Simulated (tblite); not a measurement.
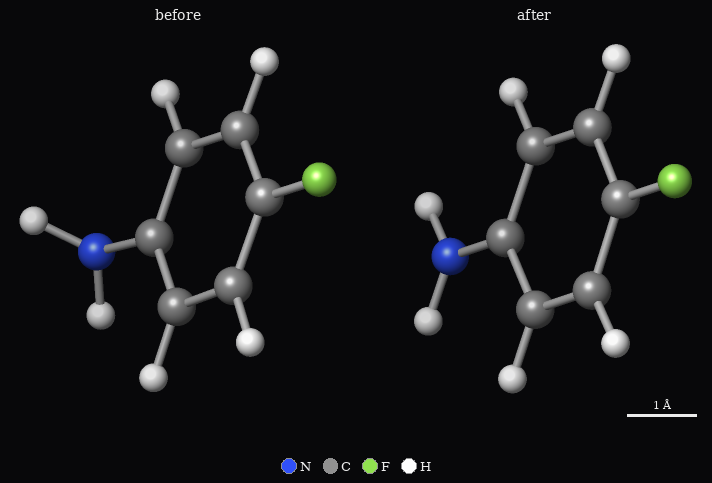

The structure of C₆H₆FN (charge +1, multiplicity 2) before (left) and after (right) a relaxation, at one scale.

Style: ball-and-stick. Shown from a free direction.

Computed with GFN2-xTB geometry optimisation, gas phase in tblite 0.8.0. 

**Describe what moved and what it gained.**

The atom that moves furthest after the best rigid fit is an H atom (0.82 Å). By element the largest moves are H 0.82 Å, N 0.15 Å, C 0.09 Å, F 0.08 Å. Among the contacts that change: C–N 1.431 → 1.326 Å, C–C 1.367 → 1.429 Å, C–C 1.389 → 1.429 Å, C–F 1.351 → 1.311 Å. Bond angles that change, for instance: C–N–H 115.0° → 121.1°, C–C–H 116.4° → 121.8°, N–C–C 115.6° → 120.5°. Over 52 geometry steps the energy falls by 83.1 kJ/mol.

Run time: the GFN2-xTB geometry optimisation behind this (14 atoms in its input) took 0.27 s of wall time on one thread of Arm Neoverse V1, with a peak memory of 0.17 GiB. The host was shared with other jobs, which can slow a run.
